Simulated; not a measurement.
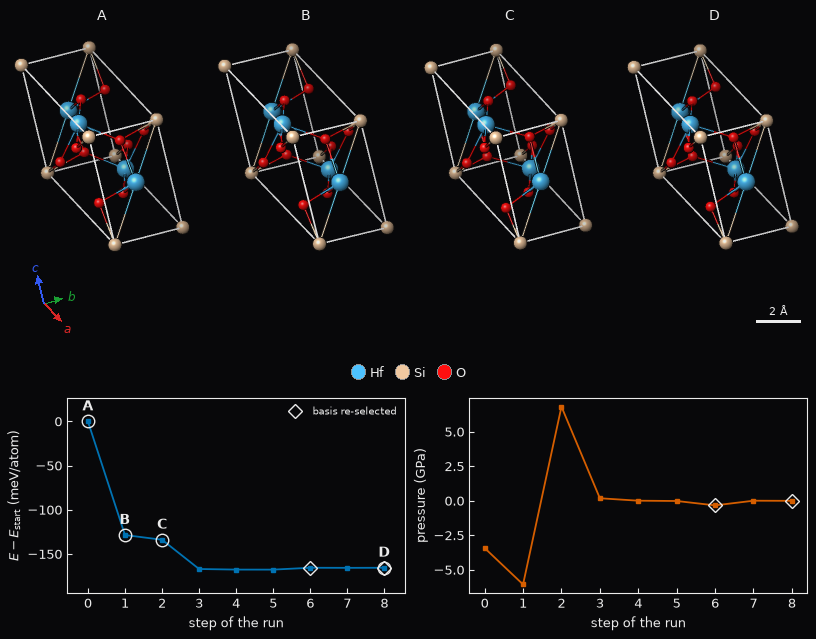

Frames of a relaxation of crystalline Hf₃SiO₈ (a generated structure, set up in Immm) (coarse preliminary run), marked on the history of the run. Style: ball-and-stick. Shown: the cell of the calculation, from a free direction.

All numbers below come from an electronic-structure code, DFT PBE, scalar-relativistic, plane waves, PAW.

Input file:
```yaml
crystal:
  lattice:
    - [-3.19153003, 3.38893739, 3.38893739]
    - [3.19153003, -3.38893739, 3.38893739]
    - [3.19153003, 3.38893739, -3.38893739]
  atoms:
    - { symbol: Hf, position: [0.0, 0.5, 0.5] }
    - { symbol: Hf, position: [0.5, 0.25, 0.75] }
    - { symbol: Hf, position: [0.5, 0.75, 0.25] }
    - { symbol: Si, position: [0.0, 0.0, 0.0] }
    - { symbol: O, position: [0.19495512, 0.94495512, 0.75] }
    - { symbol: O, position: [0.19495512, 0.44495512, 0.25] }
    - { symbol: O, position: [0.69495512, 0.0, 0.69495512] }
    - { symbol: O, position: [0.69495512, 0.5, 0.19495512] }
    - { symbol: O, position: [0.30504488, 0.0, 0.30504488] }
    - { symbol: O, position: [0.30504488, 0.5, 0.80504488] }
    - { symbol: O, position: [0.80504488, 0.55504488, 0.75] }
    - { symbol: O, position: [0.80504488, 0.05504488, 0.25] }
basis:
  ecutwfc: 420
kpoints:
  mp_grid: { grid: [4, 4, 4] }
hamiltonian:
  xc: pbe
scf:
  occupations: { method: gaussian, width: 0.1 }
  lower_state_search: "off"
output:
  forces: true
  stress: true
  eigenvalues: true
relax:
  adjacent_minimum: "off"
  f_tol: 0.04
  max_steps: 70
  cell: { stress_tol: 0.4 }
```

Run as
```bash
dft run input.yaml --threads 1 --pin off --max-ram 2560MiB --backend cpu --events-out ev --progress --plain --runs-dir out
```

Q: What happens along the run?

A: After 6 accepted moves (8 points after the start) the energy has fallen by 166 meV per atom. Largest force component: 3 eV/Å at the start, 0.0038 eV/Å at the end. Pressure: −3.42 GPa at the start and 0.00 GPa at the end. At 2 points the geometry stayed and the basis and grid were re-selected for the new cell (energy shift of 2.1 meV per atom at most each time). The largest moves relative to the cell, 0.22 Å, are those of O5, O6, O11 and O12. O5 goes along [−1 2 3]. Hf and Si stay in place. The drawn cell changes as follows: a = b = c 5.758 → 5.660 Å (−1.7 %), α 112.7° → 113.2°, β 107.9° → 107.2°, γ 107.9° → 108.2°; the volume changes by −5.1 %. Near-neighbour distances that change, for instance: Si4–O11 2.072 → 1.817 Å, Si4–O7 2.068 → 1.951 Å, Hf2–Hf3 3.192 → 3.111 Å, Hf1–Si4 3.192 → 3.118 Å. Among the angles between lasting bonds that change: Hf1–O12–Hf3 129.6° → 118.9°, Hf3–O12–Si4 129.6° → 137.6°, Hf2–O7–Hf3 100.7° → 95.9°. The space group stays Immm (No. 71). The run took 60 s on 1 thread of Intel(R) Xeon(R) 6975P-C (Granite Rapids) (shared host), peak memory 0.55 GiB. Energy changes below include the shifts from bases selected anew. From step 0 to 1: O atoms move most (0.12 Å), volume −1.5 %, energy −128 meV per atom. From step 1 to 2: O atoms move most (0.16 Å), volume −6.5 %, energy −5.3 meV per atom. From step 2 to 8: O atoms move most (0.06 Å), volume +3.0 %, energy −31.7 meV per atom.

| step | E − E(0), meV/atom | largest force component, eV/Å | pressure, GPa | volume, Å³/atom | note |
| --- | --- | --- | --- | --- | --- |
| 0 | 0.00 | 2.9939 | -3.42 | 12.218 |  |
| 1 | -128.47 | 1.1668 | -6.05 | 12.034 |  |
| 2 | -133.82 | 1.7297 | 6.82 | 11.254 |  |
| 3 | -166.90 | 0.1600 | 0.19 | 11.587 |  |
| 4 | -167.57 | 0.1116 | 0.01 | 11.611 |  |
| 5 | -167.61 | 0.0075 | -0.01 | 11.613 |  |
| 6 | -165.50 | 0.0075 | -0.33 | 11.613 | same geometry, new basis |
| 7 | -165.60 | 0.0038 | 0.01 | 11.595 |  |
| 8 | -165.51 | 0.0038 | 0.00 | 11.595 | same geometry, new basis |
